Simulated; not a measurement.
Si3H10O2: molecular dynamics (part 1 of 3)

System: Si3H10O2.
Method: RKS r2SCANh-D4/6-31G*.

It belongs to a series of runs on one base structure; here: dynamics from the highest image of the converged band.

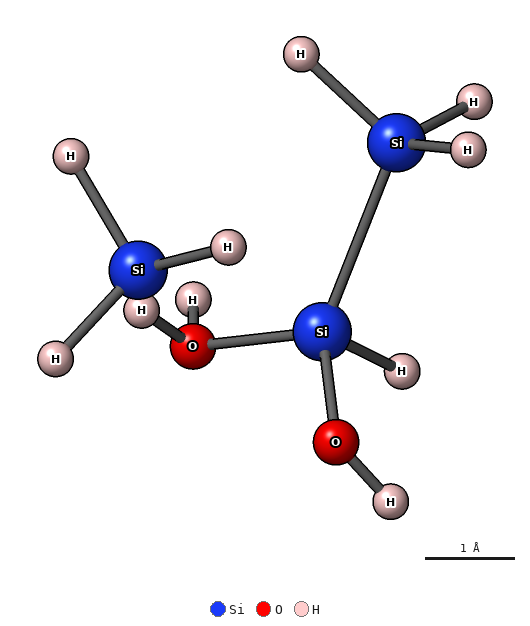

**Figure 1.** The structure as given in the input (ball-and-stick view, seen at a tilt).

Key numbers

| quantity | value |
| --- | --- |
| outcome | finished |
| mean temperature over the second half | 1288 K |
| trajectory | 200 steps, 100 fs |
| ensemble | nve |
| temperature in the input | 100.0 K |
| time step | 0.5 fs |
| potential energy (last step) | −27884.4034 eV |
| mean-field energy (last step) | −27884.3140 eV |
| largest force (length of the vector) (last step) | 3.641 eV/Å |
| hardware | 4 threads of Intel Xeon (Granite Rapids), 32 GiB of memory available, shared host |
| wall time | 5.6 min (CPU time 21 min) |
| peak memory | 0.33 GiB |

Notes

So short a trajectory is not equilibrated.

The input
```yaml
crystal:
  periodic: [false, false, false]
  atoms:
    - { symbol: Si, position_ang: [0.146162, 0.11491, 0.040927] }
    - { symbol: O, position_ang: [-0.056396, -0.291842, 1.859518] }
    - { symbol: H, position_ang: [-0.964193, -0.365224, 2.213478] }
    - { symbol: O, position_ang: [1.64608, -0.257376, -0.577084] }
    - { symbol: H, position_ang: [1.655707, -1.123589, -1.008395] }
    - { symbol: Si, position_ang: [-1.19441, 1.79866, -0.899454] }
    - { symbol: H, position_ang: [-2.554807, 1.271246, -1.216236] }
    - { symbol: H, position_ang: [-1.347034, 2.969946, 0.003316] }
    - { symbol: H, position_ang: [-0.557548, 2.241929, -2.168418] }
    - { symbol: H, position_ang: [-0.642223, -1.127712, -0.300628] }
    - { symbol: Si, position_ang: [1.550797, 2.188525, 1.213053] }
    - { symbol: H, position_ang: [2.916164, 2.012269, 1.798119] }
    - { symbol: H, position_ang: [1.774822, 2.730064, -0.164634] }
    - { symbol: H, position_ang: [0.922335, 3.338307, 1.946113] }
    - { symbol: H, position_ang: [0.448445, 0.66099, 2.034527] }
basis:
  gaussian: { orbitals: "6-31G*" }
hamiltonian:
  xc: r2scanh
  dispersion: d4
md:
  timestep: 0.5
  n_steps: 200
  ensemble: nve
  temperature: 100.0
  initial_velocities: maxwell_boltzmann
  seed: 4552
```

Launched with:
```bash
dft run input.yaml --threads 4 --pin off --max-ram 5120MiB --backend cpu --events-out ev --progress --plain --runs-dir out
```

Log
```
Engine: dft, x86_64-unknown-linux-gnu
Functional definition: r2SCANh
  parameter a = 0.1
  parameter k0 = 0.174
  parameter k1 = 0.065
  parameter a1 = 4.9479
  exchange = (1 - a)*r2scan_x(k0 = k0, k1 = k1, a1 = a1) + a*exact_x
  correlation = r2scan_c
1134 factors; integrals over basis functions are off by at most 7.1e-4 eV
mean field evaluation 1: about -27876.3611 eV, gradient 5.8e1 eV
mean field evaluation 2: about -27864.7487 eV, gradient 9.7e1 eV
mean field evaluation 4: about -27882.2106 eV, gradient 4.2e0 eV
mean field evaluation 8: about -27882.2430 eV, gradient 3.1e-1 eV
mean field evaluation 16: about -27882.2433 eV, gradient 5.1e-5 eV
mean field -27882.24331892 eV, -1024.6535427069 hartree, gradient 5.1e-5 eV, S^2 0.000000; 0 other end points of the search recorded, 0 dependent functions left out
the calculation of the forces begins
reference -27882.24333113 eV, -1024.6535431556 hartree; 34, 34 occupied and 73, 73 virtual orbitals, 1134 factors
md step     0: t =     0.00 fs  T =   100.0 K  F+E_penalty+E_count = -27882.34949322 eV  E_kin = 0.168038 eV  conserved = -27882.18145522 eV  (26 SCF iters)
these checks for a lower state are left out or cut short: starts, cluster_reference, orbital_swaps, neighbouring_geometries, increment
1134 factors; integrals over basis functions are off by at most 7.1e-4 eV
mean field -27882.24144097 eV, -1024.6534736934 hartree, gradient 8.7e-6 eV, S^2 0.000000; 0 other end points of the search recorded, 0 dependent functions left out
the calculation of the forces begins
reference -27882.24145318 eV, -1024.6534741422 hartree; 34, 34 occupied and 73, 73 virtual orbitals, 1134 factors
md step     1: t =     0.50 fs  T =    98.9 K  F+E_penalty+E_count = -27882.34766125 eV  E_kin = 0.166226 eV  conserved = -27882.18143527 eV  (24 SCF iters)
[... from here on the SCF iterations and repeated set-up lines of each step are left out, up to the last step ...]
md step     2: t =     1.00 fs  T =    95.8 K  F+E_penalty+E_count = -27882.34230932 eV  E_kin = 0.160923 eV  conserved = -27882.18138604 eV  (24 SCF iters)
md step     3: t =     1.50 fs  T =    91.0 K  F+E_penalty+E_count = -27882.33420413 eV  E_kin = 0.152887 eV  conserved = -27882.18131725 eV  (24 SCF iters)
md step     4: t =     2.00 fs  T =    85.2 K  F+E_penalty+E_count = -27882.32442762 eV  E_kin = 0.143187 eV  conserved = -27882.18124051 eV  (23 SCF iters)
md step     5: t =     2.50 fs  T =    79.2 K  F+E_penalty+E_count = -27882.31419088 eV  E_kin = 0.133023 eV  conserved = -27882.18116776 eV  (23 SCF iters)
md step     6: t =     3.00 fs  T =    73.5 K  F+E_penalty+E_count = -27882.30464622 eV  E_kin = 0.123537 eV  conserved = -27882.18110897 eV  (23 SCF iters)
md step     7: t =     3.50 fs  T =    68.8 K  F+E_penalty+E_count = -27882.29672785 eV  E_kin = 0.115657 eV  conserved = -27882.18107110 eV  (23 SCF iters)
md step     8: t =     4.00 fs  T =    65.5 K  F+E_penalty+E_count = -27882.29103982 eV  E_kin = 0.109982 eV  conserved = -27882.18105770 eV  (23 SCF iters)
md step     9: t =     4.50 fs  T =    63.5 K  F+E_penalty+E_count = -27882.28779871 eV  E_kin = 0.106730 eV  conserved = -27882.18106888 eV  (24 SCF iters)
md step    10: t =     5.00 fs  T =    62.9 K  F+E_penalty+E_count = -27882.28683074 eV  E_kin = 0.105729 eV  conserved = -27882.18110177 eV  (23 SCF iters)
md step    11: t =     5.50 fs  T =    63.4 K  F+E_penalty+E_count = -27882.28761712 eV  E_kin = 0.106466 eV  conserved = -27882.18115084 eV  (24 SCF iters)
md step    12: t =     6.00 fs  T =    64.4 K  F+E_penalty+E_count = -27882.28938092 eV  E_kin = 0.108172 eV  conserved = -27882.18120876 eV  (23 SCF iters)
md step    13: t =     6.50 fs  T =    65.4 K  F+E_penalty+E_count = -27882.29120595 eV  E_kin = 0.109939 eV  conserved = -27882.18126665 eV  (24 SCF iters)
md step    14: t =     7.00 fs  T =    66.0 K  F+E_penalty+E_count = -27882.29217947 eV  E_kin = 0.110865 eV  conserved = -27882.18131488 eV  (23 SCF iters)
md step    15: t =     7.50 fs  T =    65.6 K  F+E_penalty+E_count = -27882.29154547 eV  E_kin = 0.110201 eV  conserved = -27882.18134424 eV  (24 SCF iters)
md step    16: t =     8.00 fs  T =    64.0 K  F+E_penalty+E_count = -27882.28885089 eV  E_kin = 0.107503 eV  conserved = -27882.18134773 eV  (24 SCF iters)
md step    17: t =     8.50 fs  T =    61.1 K  F+E_penalty+E_count = -27882.28405849 eV  E_kin = 0.102737 eV  conserved = -27882.18132116 eV  (24 SCF iters)
md step    18: t =     9.00 fs  T =    57.3 K  F+E_penalty+E_count = -27882.27760164 eV  E_kin = 0.096335 eV  conserved = -27882.18126680 eV  (25 SCF iters)
md step    19: t =     9.50 fs  T =    53.1 K  F+E_penalty+E_count = -27882.27034833 eV  E_kin = 0.089155 eV  conserved = -27882.18119299 eV  (25 SCF iters)
md step    20: t =    10.00 fs  T =    49.0 K  F+E_penalty+E_count = -27882.26346760 eV  E_kin = 0.082354 eV  conserved = -27882.18111383 eV  (24 SCF iters)
md step    21: t =    10.50 fs  T =    45.9 K  F+E_penalty+E_count = -27882.25820909 eV  E_kin = 0.077163 eV  conserved = -27882.18104560 eV  (27 SCF iters)
md step    22: t =    11.00 fs  T =    44.4 K  F+E_penalty+E_count = -27882.25564264 eV  E_kin = 0.074639 eV  conserved = -27882.18100385 eV  (23 SCF iters)
md step    23: t =    11.50 fs  T =    44.9 K  F+E_penalty+E_count = -27882.25641851 eV  E_kin = 0.075420 eV  conserved = -27882.18099837 eV  (24 SCF iters)
md step    24: t =    12.00 fs  T =    47.4 K  F+E_penalty+E_count = -27882.26061746 eV  E_kin = 0.079587 eV  conserved = -27882.18103012 eV  (23 SCF iters)
md step    25: t =    12.50 fs  T =    51.6 K  F+E_penalty+E_count = -27882.26773457 eV  E_kin = 0.086643 eV  conserved = -27882.18109133 eV  (23 SCF iters)
md step    26: t =    13.00 fs  T =    56.9 K  F+E_penalty+E_count = -27882.27679937 eV  E_kin = 0.095632 eV  conserved = -27882.18116770 eV  (25 SCF iters)
md step    27: t =    13.50 fs  T =    62.7 K  F+E_penalty+E_count = -27882.28659642 eV  E_kin = 0.105353 eV  conserved = -27882.18124317 eV  (24 SCF iters)
md step    28: t =    14.00 fs  T =    68.2 K  F+E_penalty+E_count = -27882.29592079 eV  E_kin = 0.114618 eV  conserved = -27882.18130265 eV  (24 SCF iters)
md step    29: t =    14.50 fs  T =    72.9 K  F+E_penalty+E_count = -27882.30380973 eV  E_kin = 0.122473 eV  conserved = -27882.18133671 eV  (24 SCF iters)
md step    30: t =    15.00 fs  T =    76.4 K  F+E_penalty+E_count = -27882.30969857 eV  E_kin = 0.128358 eV  conserved = -27882.18134095 eV  (24 SCF iters)
md step    31: t =    15.50 fs  T =    78.7 K  F+E_penalty+E_count = -27882.31348962 eV  E_kin = 0.132173 eV  conserved = -27882.18131659 eV  (24 SCF iters)
md step    32: t =    16.00 fs  T =    79.9 K  F+E_penalty+E_count = -27882.31553754 eV  E_kin = 0.134269 eV  conserved = -27882.18126882 eV  (25 SCF iters)
md step    33: t =    16.50 fs  T =    80.6 K  F+E_penalty+E_count = -27882.31657527 eV  E_kin = 0.135371 eV  conserved = -27882.18120392 eV  (24 SCF iters)
md step    34: t =    17.00 fs  T =    81.2 K  F+E_penalty+E_count = -27882.31761108 eV  E_kin = 0.136482 eV  conserved = -27882.18112912 eV  (24 SCF iters)
md step    35: t =    17.50 fs  T =    82.6 K  F+E_penalty+E_count = -27882.31981485 eV  E_kin = 0.138764 eV  conserved = -27882.18105111 eV  (25 SCF iters)
md step    36: t =    18.00 fs  T =    85.4 K  F+E_penalty+E_count = -27882.32441201 eV  E_kin = 0.143437 eV  conserved = -27882.18097526 eV  (24 SCF iters)
md step    37: t =    18.50 fs  T =    90.3 K  F+E_penalty+E_count = -27882.33259714 eV  E_kin = 0.151692 eV  conserved = -27882.18090545 eV  (28 SCF iters)
md step    38: t =    19.00 fs  T =    98.0 K  F+E_penalty+E_count = -27882.34547437 eV  E_kin = 0.164631 eV  conserved = -27882.18084312 eV  (28 SCF iters)
md step    39: t =    19.50 fs  T =   109.1 K  F+E_penalty+E_count = -27882.36403391 eV  E_kin = 0.183246 eV  conserved = -27882.18078773 eV  (28 SCF iters)
md step    40: t =    20.00 fs  T =   124.0 K  F+E_penalty+E_count = -27882.38916614 eV  E_kin = 0.208429 eV  conserved = -27882.18073698 eV  (29 SCF iters)
md step    41: t =    20.50 fs  T =   143.4 K  F+E_penalty+E_count = -27882.42170898 eV  E_kin = 0.241020 eV  conserved = -27882.18068870 eV  (28 SCF iters)
md step    42: t =    21.00 fs  T =   167.7 K  F+E_penalty+E_count = -27882.46250470 eV  E_kin = 0.281862 eV  conserved = -27882.18064244 eV  (28 SCF iters)
md step    43: t =    21.50 fs  T =   197.5 K  F+E_penalty+E_count = -27882.51242533 eV  E_kin = 0.331819 eV  conserved = -27882.18060630 eV  (27 SCF iters)
md step    44: t =    22.00 fs  T =   233.1 K  F+E_penalty+E_count = -27882.57228199 eV  E_kin = 0.391677 eV  conserved = -27882.18060527 eV  (28 SCF iters)
md step    45: t =    22.50 fs  T =   274.8 K  F+E_penalty+E_count = -27882.64249950 eV  E_kin = 0.461809 eV  conserved = -27882.18069034 eV  (28 SCF iters)
md step    46: t =    23.00 fs  T =   322.2 K  F+E_penalty+E_count = -27882.72242064 eV  E_kin = 0.541476 eV  conserved = -27882.18094462 eV  (28 SCF iters, 3 dispersion substeps)
md step    47: t =    23.50 fs  T =   373.5 K  F+E_penalty+E_count = -27882.80916204 eV  E_kin = 0.627685 eV  conserved = -27882.18147683 eV  (29 SCF iters, 3 dispersion substeps)
md step    48: t =    24.00 fs  T =   424.8 K  F+E_penalty+E_count = -27882.89615306 eV  E_kin = 0.713767 eV  conserved = -27882.18238559 eV  (29 SCF iters, 3 dispersion substeps)
md step    49: t =    24.50 fs  T =   469.1 K  F+E_penalty+E_count = -27882.97188501 eV  E_kin = 0.788191 eV  conserved = -27882.18369435 eV  (29 SCF iters, 3 dispersion substeps)
md step    50: t =    25.00 fs  T =   496.7 K  F+E_penalty+E_count = -27883.01993366 eV  E_kin = 0.834719 eV  conserved = -27882.18521494 eV  (29 SCF iters, 3 dispersion substeps)
md step    51: t =    25.50 fs  T =   497.4 K  F+E_penalty+E_count = -27883.02217924 eV  E_kin = 0.835767 eV  conserved = -27882.18641222 eV  (29 SCF iters, 3 dispersion substeps)
md step    52: t =    26.00 fs  T =   464.5 K  F+E_penalty+E_count = -27882.96701534 eV  E_kin = 0.780618 eV  conserved = -27882.18639699 eV  (28 SCF iters, 3 dispersion substeps)
md step    53: t =    26.50 fs  T =   403.2 K  F+E_penalty+E_count = -27882.86193930 eV  E_kin = 0.677503 eV  conserved = -27882.18443634 eV  (28 SCF iters, 3 dispersion substeps)
md step    54: t =    27.00 fs  T =   334.9 K  F+E_penalty+E_count = -27882.74340189 eV  E_kin = 0.562685 eV  conserved = -27882.18071701 eV  (28 SCF iters, 3 dispersion substeps)
md step    55: t =    27.50 fs  T =   294.0 K  F+E_penalty+E_count = -27882.67120311 eV  E_kin = 0.493980 eV  conserved = -27882.17722331 eV  (28 SCF iters, 3 dispersion substeps)
md step    56: t =    28.00 fs  T =   310.8 K  F+E_penalty+E_count = -27882.69875816 eV  E_kin = 0.522234 eV  conserved = -27882.17652392 eV  (28 SCF iters, 3 dispersion substeps)
md step    57: t =    28.50 fs  T =   391.0 K  F+E_penalty+E_count = -27882.83634059 eV  E_kin = 0.656979 eV  conserved = -27882.17936180 eV  (28 SCF iters, 3 dispersion substeps)
md step    58: t =    29.00 fs  T =   510.1 K  F+E_penalty+E_count = -27883.04090236 eV  E_kin = 0.857107 eV  conserved = -27882.18379492 eV  (28 SCF iters, 3 dispersion substeps)
md step    59: t =    29.50 fs  T =   628.7 K  F+E_penalty+E_count = -27883.24363411 eV  E_kin = 1.056422 eV  conserved = -27882.18721233 eV  (28 SCF iters, 3 dispersion substeps)
md step    60: t =    30.00 fs  T =   714.0 K  F+E_penalty+E_count = -27883.38826999 eV  E_kin = 1.199844 eV  conserved = -27882.18842554 eV  (28 SCF iters, 3 dispersion substeps)
md step    61: t =    30.50 fs  T =   751.5 K  F+E_penalty+E_count = -27883.45054849 eV  E_kin = 1.262772 eV  conserved = -27882.18777602 eV  (28 SCF iters, 3 dispersion substeps)
md step    62: t =    31.00 fs  T =   743.4 K  F+E_penalty+E_count = -27883.43529776 eV  E_kin = 1.249166 eV  conserved = -27882.18613194 eV  (28 SCF iters, 3 dispersion substeps)
md step    63: t =    31.50 fs  T =   702.2 K  F+E_penalty+E_count = -27883.36416933 eV  E_kin = 1.179912 eV  conserved = -27882.18425712 eV  (25 SCF iters, 3 dispersion substeps)
md step    64: t =    32.00 fs  T =   643.7 K  F+E_penalty+E_count = -27883.26417944 eV  E_kin = 1.081626 eV  conserved = -27882.18255355 eV  (28 SCF iters, 3 dispersion substeps)
md step    65: t =    32.50 fs  T =   583.1 K  F+E_penalty+E_count = -27883.16095572 eV  E_kin = 0.979770 eV  conserved = -27882.18118602 eV  (28 SCF iters, 3 dispersion substeps)
md step    66: t =    33.00 fs  T =   532.9 K  F+E_penalty+E_count = -27883.07567535 eV  E_kin = 0.895489 eV  conserved = -27882.18018656 eV  (28 SCF iters, 3 dispersion substeps)
md step    67: t =    33.50 fs  T =   502.6 K  F+E_penalty+E_count = -27883.02411194 eV  E_kin = 0.844564 eV  conserved = -27882.17954772 eV  (28 SCF iters, 3 dispersion substeps)
md step    68: t =    34.00 fs  T =   498.2 K  F+E_penalty+E_count = -27883.01647251 eV  E_kin = 0.837209 eV  conserved = -27882.17926388 eV  (28 SCF iters, 3 dispersion substeps)
md step    69: t =    34.50 fs  T =   522.5 K  F+E_penalty+E_count = -27883.05733169 eV  E_kin = 0.877985 eV  conserved = -27882.17934631 eV  (28 SCF iters, 3 dispersion substeps)
md step    70: t =    35.00 fs  T =   574.6 K  F+E_penalty+E_count = -27883.14542854 eV  E_kin = 0.965608 eV  conserved = -27882.17982091 eV  (28 SCF iters, 3 dispersion substeps)
md step    71: t =    35.50 fs  T =   650.2 K  F+E_penalty+E_count = -27883.27331239 eV  E_kin = 1.092592 eV  conserved = -27882.18072020 eV  (27 SCF iters, 3 dispersion substeps)
md step    72: t =    36.00 fs  T =   740.9 K  F+E_penalty+E_count = -27883.42698573 eV  E_kin = 1.244935 eV  conserved = -27882.18205088 eV  (27 SCF iters, 3 dispersion substeps)
md step    73: t =    36.50 fs  T =   834.5 K  F+E_penalty+E_count = -27883.58599990 eV  E_kin = 1.402225 eV  conserved = -27882.18377503 eV  (27 SCF iters, 3 dispersion substeps)
md step    74: t =    37.00 fs  T =   915.8 K  F+E_penalty+E_count = -27883.72450981 eV  E_kin = 1.538838 eV  conserved = -27882.18567167 eV  (26 SCF iters, 3 dispersion substeps)
md step    75: t =    37.50 fs  T =   968.4 K  F+E_penalty+E_count = -27883.81461295 eV  E_kin = 1.627197 eV  conserved = -27882.18741629 eV  (26 SCF iters, 3 dispersion substeps)
md step    76: t =    38.00 fs  T =   978.5 K  F+E_penalty+E_count = -27883.83260346 eV  E_kin = 1.644272 eV  conserved = -27882.18833180 eV  (27 SCF iters, 3 dispersion substeps)
md step    77: t =    38.50 fs  T =   941.3 K  F+E_penalty+E_count = -27883.76925724 eV  E_kin = 1.581718 eV  conserved = -27882.18753921 eV  (27 SCF iters, 3 dispersion substeps)
md step    78: t =    39.00 fs  T =   867.3 K  F+E_penalty+E_count = -27883.64203327 eV  E_kin = 1.457443 eV  conserved = -27882.18459048 eV  (27 SCF iters, 3 dispersion substeps)
md step    79: t =    39.50 fs  T =   785.7 K  F+E_penalty+E_count = -27883.50050899 eV  E_kin = 1.320282 eV  conserved = -27882.18022660 eV  (28 SCF iters, 3 dispersion substeps)
md step    80: t =    40.00 fs  T =   735.7 K  F+E_penalty+E_count = -27883.41305361 eV  E_kin = 1.236265 eV  conserved = -27882.17678880 eV  (28 SCF iters, 3 dispersion substeps)
md step    81: t =    40.50 fs  T =   747.1 K  F+E_penalty+E_count = -27883.43194882 eV  E_kin = 1.255352 eV  conserved = -27882.17659686 eV  (28 SCF iters, 3 dispersion substeps)
md step    82: t =    41.00 fs  T =   821.6 K  F+E_penalty+E_count = -27883.56023665 eV  E_kin = 1.380563 eV  conserved = -27882.17967387 eV  (25 SCF iters, 3 dispersion substeps)
md step    83: t =    41.50 fs  T =   932.8 K  F+E_penalty+E_count = -27883.75125492 eV  E_kin = 1.567497 eV  conserved = -27882.18375842 eV  (28 SCF iters, 3 dispersion substeps)
md step    84: t =    42.00 fs  T =  1043.9 K  F+E_penalty+E_count = -27883.94074296 eV  E_kin = 1.754195 eV  conserved = -27882.18654828 eV  (28 SCF iters, 3 dispersion substeps)
md step    85: t =    42.50 fs  T =  1126.9 K  F+E_penalty+E_count = -27884.08095880 eV  E_kin = 1.893628 eV  conserved = -27882.18733046 eV  (28 SCF iters, 3 dispersion substeps)
md step    86: t =    43.00 fs  T =  1170.6 K  F+E_penalty+E_count = -27884.15359184 eV  E_kin = 1.966991 eV  conserved = -27882.18660115 eV  (27 SCF iters, 3 dispersion substeps)
md step    87: t =    43.50 fs  T =  1177.6 K  F+E_penalty+E_count = -27884.16403708 eV  E_kin = 1.978841 eV  conserved = -27882.18519614 eV  (27 SCF iters, 3 dispersion substeps)
md step    88: t =    44.00 fs  T =  1158.0 K  F+E_penalty+E_count = -27884.12958137 eV  E_kin = 1.945838 eV  conserved = -27882.18374336 eV  (27 SCF iters, 3 dispersion substeps)
md step    89: t =    44.50 fs  T =  1123.2 K  F+E_penalty+E_count = -27884.06996043 eV  E_kin = 1.887424 eV  conserved = -27882.18253617 eV  (27 SCF iters, 3 dispersion substeps)
md step    90: t =    45.00 fs  T =  1083.5 K  F+E_penalty+E_count = -27884.00236415 eV  E_kin = 1.820709 eV  conserved = -27882.18165554 eV  (27 SCF iters, 3 dispersion substeps)
md step    91: t =    45.50 fs  T =  1046.6 K  F+E_penalty+E_count = -27883.93974995 eV  E_kin = 1.758679 eV  conserved = -27882.18107111 eV  (27 SCF iters, 3 dispersion substeps)
md step    92: t =    46.00 fs  T =  1017.8 K  F+E_penalty+E_count = -27883.89092912 eV  E_kin = 1.710213 eV  conserved = -27882.18071570 eV  (27 SCF iters, 3 dispersion substeps)
md step    93: t =    46.50 fs  T =  1000.2 K  F+E_penalty+E_count = -27883.86130807 eV  E_kin = 1.680787 eV  conserved = -27882.18052061 eV  (27 SCF iters, 3 dispersion substeps)
md step    94: t =    47.00 fs  T =   995.8 K  F+E_penalty+E_count = -27883.85379339 eV  E_kin = 1.673363 eV  conserved = -27882.18043081 eV  (28 SCF iters, 3 dispersion substeps)
md step    95: t =    47.50 fs  T =  1005.3 K  F+E_penalty+E_count = -27883.86962564 eV  E_kin = 1.689212 eV  conserved = -27882.18041384 eV  (28 SCF iters, 3 dispersion substeps)
md step    96: t =    48.00 fs  T =  1028.6 K  F+E_penalty+E_count = -27883.90892524 eV  E_kin = 1.728466 eV  conserved = -27882.18045945 eV  (28 SCF iters, 3 dispersion substeps)
md step    97: t =    48.50 fs  T =  1065.4 K  F+E_penalty+E_count = -27883.97087237 eV  E_kin = 1.790298 eV  conserved = -27882.18057476 eV  (28 SCF iters, 3 dispersion substeps)
md step    98: t =    49.00 fs  T =  1114.5 K  F+E_penalty+E_count = -27884.05359904 eV  E_kin = 1.872816 eV  conserved = -27882.18078267 eV  (28 SCF iters, 3 dispersion substeps)
md step    99: t =    49.50 fs  T =  1174.0 K  F+E_penalty+E_count = -27884.15381884 eV  E_kin = 1.972695 eV  conserved = -27882.18112342 eV  (27 SCF iters, 3 dispersion substeps)
md step   100: t =    50.00 fs  T =  1240.6 K  F+E_penalty+E_count = -27884.26624360 eV  E_kin = 2.084616 eV  conserved = -27882.18162769 eV  (27 SCF iters, 3 dispersion substeps)
```
